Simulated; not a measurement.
Input

```
basis:
  gaussian:
    orbitals: def2-TZVPD
crystal:
  periodic: [false, false, false]
  atoms:
    - {symbol: C, position_ang: [-0.096021, 3.637923, -0.834492]}
    - {symbol: C, position_ang: [0.909228, 1.190742, -1.247698]}
    - {symbol: B, position_ang: [-0.065086, 2.324152, -1.820916]}
    - {symbol: N, position_ang: [1.621133, 0.369274, -0.823676]}
    - {symbol: H, position_ang: [-0.770486, 4.415346, -1.237312]}
    - {symbol: H, position_ang: [0.899448, 4.105008, -0.718360]}
    - {symbol: H, position_ang: [-0.455548, 3.396430, 0.182874]}
    - {symbol: H, position_ang: [-1.192209, 1.821004, -1.930979]}
    - {symbol: H, position_ang: [0.342596, 2.623864, -2.952131]}
hamiltonian:
  xc: pbe0
total_charge: -1
output: {forces: true, orbitals: {seedname: orbitals}}
```

Launched as:

```sh
dft run input.yaml --threads 2 --pin off --max-ram 4350MiB --events-out events.jsonl --progress --plain --runs-dir runs
```

Geometry: B3LYP-D3(BJ)/def2-SVPD.

The calculation used an electronic-structure code, isolated molecule in a Gaussian basis; Kohn-Sham density functional theory, functional PBE0.

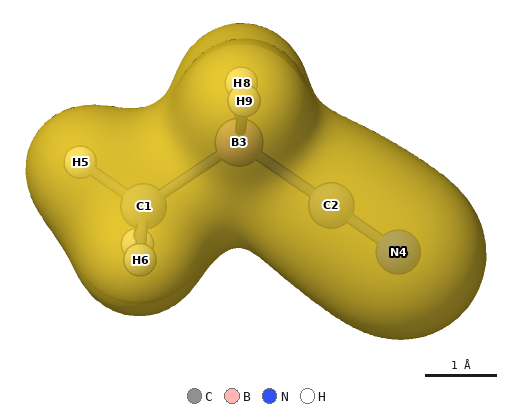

C2H5BN (charge −1). Isosurface of the electron density at 0.1 e/Å³ (yellow), seen across its widest extent.

What does this surface tell about the bonding?

At this value the surface is in one piece. It bridges the sampled C–N (1.17 Å), C–B (1.60 Å), C–H (1.11 Å) and C–B (1.64 Å) contacts, where the density stays above the isovalue. On the grid the lowest density along these lines, outside the cores, is 3.3 e/Å³ (C–N, 1.17 Å), 0.96 e/Å³ (C–B, 1.60 Å), 1.8 e/Å³ (C–H, 1.11 Å) and 1 e/Å³ (C–B, 1.64 Å).

Run time: the run behind this (9 atoms in its input) took 3.9 s of wall time on 2 threads of Intel Xeon Platinum 8259CL (Skylake/Cascade Lake). The host was shared, so the time is rough. The program was a development build.
